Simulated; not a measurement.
# Simulated STM of Cr(100)-c(2x2)-Gd surface alloy, part 3 of 3

Wanted: filled- and empty-state images of Cr(100)-c(2x2)-Gd surface alloy.

Plane-wave DFT, PBE, built-in PAW (the session's first sound run).

So far, work function, upper face (eV): step 2 (relaxing the slab) 2.89; step 3 (images and spectra) 2.89.

## Step 4: A changed input

Level of this step: plane-wave DFT, PBE, built-in PAW; Tersoff-Hamann images.

A run with a changed input: it repeats the earlier run that gave the images with kpoints.mp_grid.grid from [16, 16, 1] to [4, 4, 1]; its output block differs too.

input.yaml reads:

```yaml
crystal:
  lattice:
    - [4.0729350596, 0.0, 0.0]
    - [0.0, 4.0729350596, 0.0]
    - [0.0, 0.0, 23.972]
  atoms:
    - { symbol: Cr, position: [0.0, 0.0, 0.3545803437], spin: 2.0 }
    - { symbol: Cr, position: [0.5, 0.5, 0.3545803437], spin: 2.0 }
    - { symbol: Cr, position: [0.0, 0.5, 0.4146504255], spin: -2.0 }
    - { symbol: Cr, position: [0.5, 0.0, 0.4146504255], spin: -2.0 }
    - { symbol: Cr, position: [0.0, 0.0, 0.4737152039], spin: 2.0 }
    - { symbol: Cr, position: [0.5, 0.5, 0.4777369978], spin: 2.0 }
    - { symbol: Cr, position: [0.0, 0.5, 0.5352719606], spin: -2.0 }
    - { symbol: Cr, position: [0.5, 0.0, 0.5352719606], spin: -2.0 }
    - { symbol: Cr, position: [0.0, 0.0, 0.5882461422], spin: 2.0 }
    - { symbol: Gd, position: [0.5, 0.5, 0.6305721786], spin: 7.0 }
magnetization:
  spin_polarized: true
kpoints:
  mp_grid: { grid: [4, 4, 1] }
hamiltonian:
  xc: pbe
scf:
  occupations: { method: fermi_dirac, width: 0.05 }
  convergence: { dr2_threshold: 1.0e-09 }
  n_extra_bands: 22
efield:
  axis: 3
  dipole_correction: true
  ramp_position: 0.97
  ramp_width: 0.06
output:
  band_densities: [{ e_range: [-0.7, 0] }, { e_range: [0, 0.7] }]
  write_potential: true
  write_density: true
  volumetric_format: npy
```

The run is started by

```console
$ dft run input.yaml --threads 4 --pin off --max-ram 6144MiB --backend cpu --events-out ev --progress --plain --runs-dir out
```

Numbers of over 12 decimals in the logs are rounded to 6 here.

The log of the run:

```text
[...]
Crystal: 10 atoms, lattice volume = 397.667 Å³
Basis set: ecut = 420 eV, 7769 PW (Γ)
Bands: 94, of which v1, the nominal top of the filled ones, is band 72 counted from 1 (71 counted from 0)
Symmetry: 8 space group operations
k-points: 6 of 16
[...]
Starting moments: Σ|m| = 25 μB on 10 of 10 sites
[...]
SCF iter   1: F=—  HF=-39747.538829 eV  |F-HF|=—  |Δ(HF+E_count)|=         —  Δρ=6.96e-2 (↑6.90e-2 ↓6.96e-2)  dr2=7.34e1  dr2_m=5.83e0  M=9.530 μB ∫|m|=16.078 μB  β_m=1.00  ethr=3.10e-3  p=0.000 e·Å  D=5.43e-7 V/Å  ΔV_dip=-0.00 eV  dr2_dipole=9.74e-1  V_vac-E_F(+/−)=6.43/6.43 eV  ⟨swp⟩=10.1  Hψ=5684  notcnv=0  defer=1
[...]
SCF iter  21: F=-39727.014973 eV  HF=-39727.014973 eV  |F-HF|=2.18e-11  |Δ(HF+E_count)|=  6.55e-11  Δρ=6.18e-8 (↑3.23e-8 ↓6.18e-8)  dr2=4.60e-11  dr2_m=3.18e-12  M=11.567 μB ∫|m|=24.337 μB  ethr=1.00e-12  p=0.067 e·Å  D=3.06e-2 V/Å  ΔV_dip=-0.73 eV  dr2_dipole=9.93e-12  V_vac-E_F(+/−)=2.92/3.66 eV  ⟨swp⟩=10.7  Hψ=3577  notcnv=0
SCF 1 converged in 21 iterations: F = -39727.014973 eV  dr2 = 4.60e-11
[...]
SCF converged after 21 iterations
Magnetization: 11.5665 μB (77.7833 up, 66.2167 down)
Absolute magnetization: 24.3370 μB (∫|ρ↑−ρ↓|, with the PAW one-centre terms)
[...]
Per-site moments (μB) at R_I (Å): [(2.640021, 1.028838), (2.599193, 1.028838), (-1.606198, 1.023131), (-1.606198, 1.023131), (1.322820, 1.023131), (1.146798, 1.014571), (-1.268083, 0.989986), (-1.268083, 0.989986), (1.513286, 0.989986), (7.046305, 1.259571)]
Free energy (F): -39727.014973 eV
[...]
Internal energy: -39726.961803 eV  (E = F + TS)
E sigma→0 (E₀):  -39726.988388 eV
Entropy (-TS):   -0.053170 eV (-5.317 meV/atom)
Fermi energy:    4.033647 eV
Dipole field:    D = 0.030568 V/Å  (p = 0.067177 e·Å, saw-weighted, corrected)
Work function:   Φ+ = 2.9234 eV   Φ− = 3.6561 eV
[...]
--- Band table (eV; the first three rows and the last of 12) ---
  k-point 0 ↑: bands = [... 68 lower, 3.1345, 3.1586, 3.1586, 3.1950, 3.2942, 3.2942, 3.5134, 3.9764, ... 18 higher]
  k-point 1 ↑: bands = [... 68 lower, 2.7983, 2.9016, 2.9857, 3.0061, 3.1424, 3.2947, 3.6308, 3.6374, ... 18 higher]
  k-point 2 ↑: bands = [... 68 lower, 2.6178, 2.6350, 2.6835, 2.7304, 2.8555, 2.8612, 3.0202, 3.2018, ... 18 higher]
  k-point 5 ↓: bands = [... 68 lower, 4.5930, 4.6901, 4.6945, 4.6945, 4.7407, 4.7407, 4.7408, 4.9246, ... 18 higher]
--- Band densities, each state counted as filled ---
  window                                       electrons  max residual (eV)  cut levels
  e_range: [-0.7, 0]                 4.125000 + 2.687500             2.6e-6           0
  e_range: [0, 0.7]                  3.625000 + 7.312500             4.1e-4           0
```

Wall time 20 s (4 threads of Intel Xeon Platinum 8488C (Sapphire Rapids), shared host); peak memory 1.4 GiB.

```tsv
quantity	this run	earlier run	difference
work function, upper face (eV)	2.923	2.888	0.035
work function, lower face (eV)	3.656	3.676	-0.020
dipole along the normal (e·Å)	0.06718	0.07218	-0.0050
total moment (μB)	11.57	11.70	-0.14
decay constant at -0.7 V (Å⁻¹)	0.9184	0.8823	0.036
corrugation at -0.7 V, setpoint from 3 Å (Å)	0.3313	0.3950	-0.064
corrugation at -0.7 V, setpoint from 3 Å, polarised tip (Å)	0.4522	0.5812	-0.13
decay constant at +0.7 V (Å⁻¹)	0.8484	0.8288	0.020
corrugation at +0.7 V, setpoint from 3 Å (Å)	0.5511	0.3841	0.17
```

What moves beyond 0.01 in its unit (for the dipole 0.5 % and 5e-5 e·Å, for corrugations under 0.1 Å a tenth of their size): corrugation at +0.7 V, setpoint from 3 Å (+0.167 Å), dipole along the normal (-0.00501 e·Å), corrugation at -0.7 V, setpoint from 3 Å, polarised tip (-0.129 Å), total moment (-0.138 μB) and corrugation at -0.7 V, setpoint from 3 Å (-0.0637 Å), among others.

The change shows in the results, which are not taken further.

## Step 5: Varying the input

Another changed input: it repeats the earlier run that gave the images with scf.eigensolver.kind to davidson and basis.precision to f64; its output block differs too.

Changes to input.yaml since step 4:

```diff
@@ -19,3 +19,3 @@
 kpoints:
-  mp_grid: { grid: [4, 4, 1] }
+  mp_grid: { grid: [16, 16, 1] }
 hamiltonian:
@@ -26,2 +26,3 @@
   n_extra_bands: 22
+  eigensolver: { kind: davidson }
 efield:
@@ -36 +37,3 @@
   volumetric_format: npy
+basis:
+  precision: f64
```

The log of the run:

```text
[...]
Crystal: 10 atoms, lattice volume = 397.667 Å³
Basis set: ecut = 420 eV, 7769 PW (Γ)
Bands: 94, of which v1, the nominal top of the filled ones, is band 72 counted from 1 (71 counted from 0)
Symmetry: 8 space group operations
k-points: 45 of 256
[...]
Starting moments: Σ|m| = 25 μB on 10 of 10 sites
[...]
SCF iter  20: F=-39727.010557 eV  HF=-39727.010557 eV  |F-HF|=3.57e-10  |Δ(HF+E_count)|=  7.93e-10  Δρ=2.88e-7 (↑1.31e-7 ↓2.88e-7)  dr2=4.37e-10  dr2_m=1.10e-10  M=11.705 μB ∫|m|=24.534 μB  ethr=2.68e-12 (applied; sched 1.00e-12)  p=0.072 e·Å  D=3.28e-2 V/Å  ΔV_dip=-0.79 eV  dr2_dipole=3.48e-11  V_vac-E_F(+/−)=2.89/3.68 eV  ⟨swp⟩=2.8  Hψ=15204  notcnv=0
SCF 1 converged in 20 iterations: F = -39727.010557 eV  dr2 = 4.37e-10
[...]
the search or the solves at the SCF's close seem to have found levels that the self-consistency loop had missed (the run counts 1). By its estimate they hold under 1e-12 electrons; where the run keeps them, the occupations were computed again with them
[...]
SCF converged after 20 iterations
Magnetization: 11.7049 μB (77.8524 up, 66.1476 down)
Absolute magnetization: 24.5344 μB (∫|ρ↑−ρ↓|, with the PAW one-centre terms)
[...]
Per-site moments (μB) at R_I (Å): [(2.628070, 1.028838), (2.596491, 1.028838), (-1.608962, 1.023131), (-1.608962, 1.023131), (1.304395, 1.023131), (1.180239, 1.014571), (-1.284869, 0.989986), (-1.284869, 0.989986), (1.570222, 0.989986), (7.060027, 1.259571)]
Free energy (F): -39727.010557 eV
[...]
Internal energy: -39726.954948 eV  (E = F + TS)
E sigma→0 (E₀):  -39726.982753 eV
Entropy (-TS):   -0.055610 eV (-5.561 meV/atom)
Fermi energy:    4.049932 eV
Dipole field:    D = 0.032835 V/Å  (p = 0.072160 e·Å, saw-weighted, corrected)
Work function:   Φ+ = 2.8885 eV   Φ− = 3.6756 eV
[...]
--- Band table (eV; the first three rows and the last of 90) ---
  k-point 0 ↑: bands = [... 68 lower, 3.1293, 3.1527, 3.1527, 3.1671, 3.2921, 3.2921, 3.5051, 3.9644, ... 18 higher]
  k-point 1 ↑: bands = [... 68 lower, 3.1044, 3.1184, 3.1821, 3.2308, 3.2609, 3.2853, 3.5259, 3.9182, ... 18 higher]
  k-point 2 ↑: bands = [... 68 lower, 2.9895, 3.0734, 3.1581, 3.1822, 3.2509, 3.3436, 3.5806, 3.8031, ... 18 higher]
  k-point 44 ↓: bands = [... 68 lower, 4.5853, 4.6779, 4.6923, 4.6923, 4.7288, 4.7406, 4.7406, 4.9343, ... 18 higher]
--- Band densities, each state counted as filled ---
  window                                       electrons  max residual (eV)  cut levels
  e_range: [-0.7, 0]                 3.710938 + 2.785156             1.9e-5           0
  e_range: [0, 0.7]                  3.445312 + 7.867188             4.5e-4           0
```

It took 3.9 min on 4 threads; peak memory 3.2 GiB.

Numbers from this step:

| Item | Value |
| --- | --- |
| dipole along the normal | 0.07216 e·Å |
| step between the vacuum levels | -0.7871 eV |

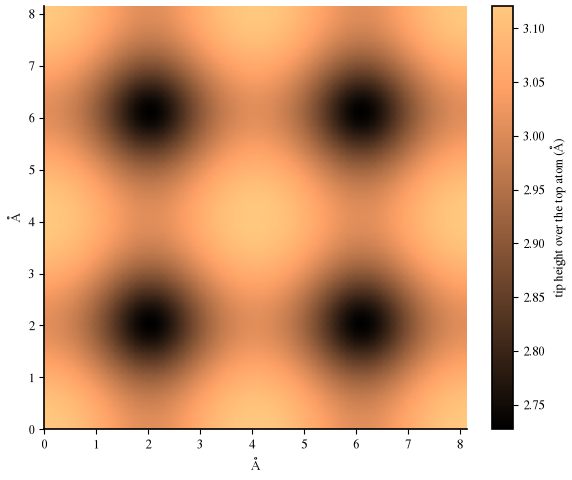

Tip height over the top atom over a1 and a2. Constant current at the density 8.395e-04 e/Å^3, sample bias -0.7 V. The cell is repeated, with its origin at the lower left corner.

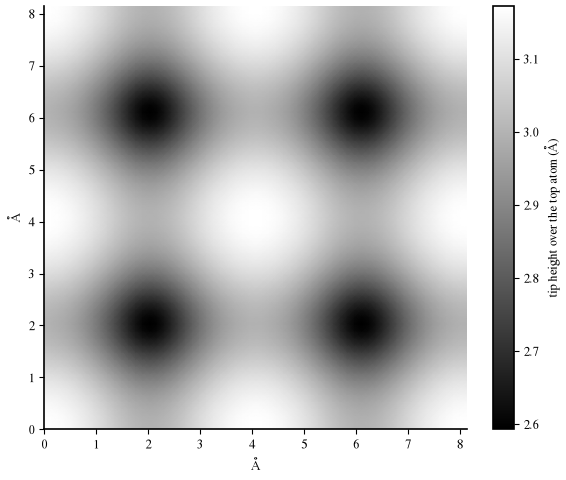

Tip height over the top atom over a1 and a2. Constant current at the density 7.533e-04 e/Å^3, sample bias -0.7 V, tip polarisation 0.4 along the up spin. The cell is repeated, with its origin at the lower left corner.

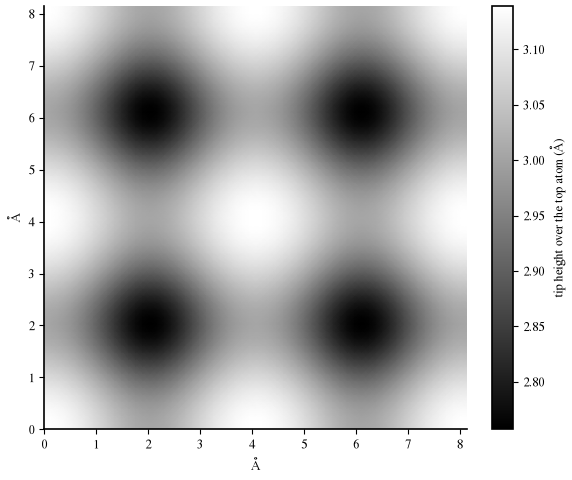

Tip height over the top atom over a1 and a2. Constant current at the density 1.118e-03 e/Å^3, sample bias +0.7 V. The cell is repeated, with its origin at the lower left corner.

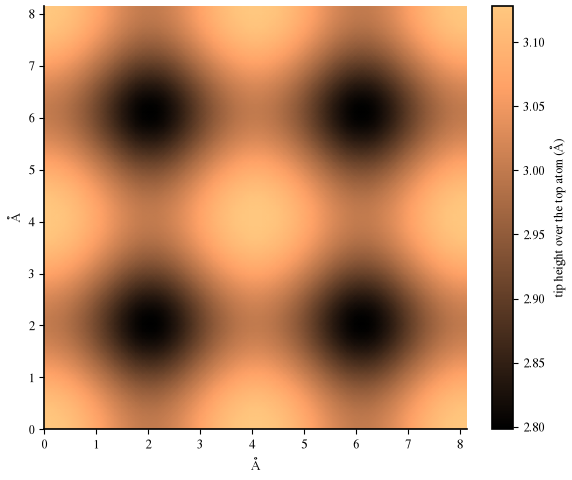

Tip height over the top atom over a1 and a2. Constant current at the density 8.761e-04 e/Å^3, sample bias +0.7 V, tip polarisation 0.4 along the up spin. The cell is repeated, with its origin at the lower left corner.

```tsv
quantity	this run	earlier run	difference
work function, upper face (eV)	2.888	2.888	1.3e-4
work function, lower face (eV)	3.676	3.676	-1.3e-4
dipole along the normal (e·Å)	0.07216	0.07218	-2.4e-5
total moment (μB)	11.70	11.70	1.7e-5
decay constant at -0.7 V (Å⁻¹)	0.8823	0.8823	-4.1e-6
corrugation at -0.7 V, setpoint from 3 Å (Å)	0.3950	0.3950	-1.1e-5
corrugation at -0.7 V, setpoint from 3 Å, polarised tip (Å)	0.5812	0.5812	-8.3e-6
decay constant at +0.7 V (Å⁻¹)	0.8288	0.8288	2.4e-6
corrugation at +0.7 V, setpoint from 3 Å (Å)	0.3841	0.3841	-2.4e-5
```

Nothing in the table moves by 0.01 in its unit (for the dipole 0.5 % and 5e-5 e·Å).

## Step 6: Summary of results

| Quantity | Value |
| --- | --- |
| work function | 2.89 eV |
| filled states, sample bias -0.2 V, setpoint the mean density at 3 Å | corrugation 0.47 Å, highest over Cr |
| filled states, sample bias -0.2 V, setpoint the mean density at 4.5 Å | corrugation 0.16 Å, highest over Cr |
| filled states, sample bias -0.7 V, setpoint the mean density at 3 Å | corrugation 0.40 Å, highest over Cr |
| filled states, sample bias -0.7 V, setpoint the mean density at 4.5 Å | corrugation 0.15 Å, highest over Cr |
| filled states, sample bias -1.5 V, setpoint the mean density at 3 Å | corrugation 0.25 Å, highest over Cr |
| filled states, sample bias -1.5 V, setpoint the mean density at 4.5 Å | corrugation 0.11 Å, highest over Cr |
| empty states, sample bias +0.2 V, setpoint the mean density at 3 Å | corrugation 0.55 Å, highest over Cr |
| empty states, sample bias +0.2 V, setpoint the mean density at 4.5 Å | corrugation 0.21 Å, highest over Cr |
| empty states, sample bias +0.7 V, setpoint the mean density at 3 Å | corrugation 0.38 Å, highest over Cr |
| empty states, sample bias +0.7 V, setpoint the mean density at 4.5 Å | corrugation 0.23 Å, highest over Cr |
| empty states, sample bias +1.5 V, setpoint the mean density at 3 Å | corrugation 0.31 Å, highest over Gd |
| empty states, sample bias +1.5 V, setpoint the mean density at 4.5 Å | corrugation 0.083 Å, highest over Gd |

The bright spots lie over Cr in the filled states and over Cr or, by bias and height, over Gd in the empty states, with corrugations from 0.083 to 0.55 Å. Between 3 and 5 Å the density falls as exp(−2κz) with κ from 0.64 to 0.91 Å⁻¹, so the current drops by a factor of 3.6 to 6.1 per ångström. A spin-polarised tip changes the corrugation; over all biases run the largest change is from 0.40 to 0.58 Å. The Tersoff-Hamann model takes an s-wave tip and leaves out forces between tip and sample. The in-plane cell was held at the value typed in, not relaxed. The magnetic order is the one reached from the typed start; other orders were not compared. Spin-orbit coupling is left out, which matters for the bands of elements this heavy.

[Logs are printed without paths, hosts, clocks, repeated set-up lines and the standing remarks that a program may print on its own settings, such as how far it seeks lower states.]

[Hosts, paths, dates, database ids (printed as entryN), source tags and the programs' standing remarks are cut or masked in the printed files.]
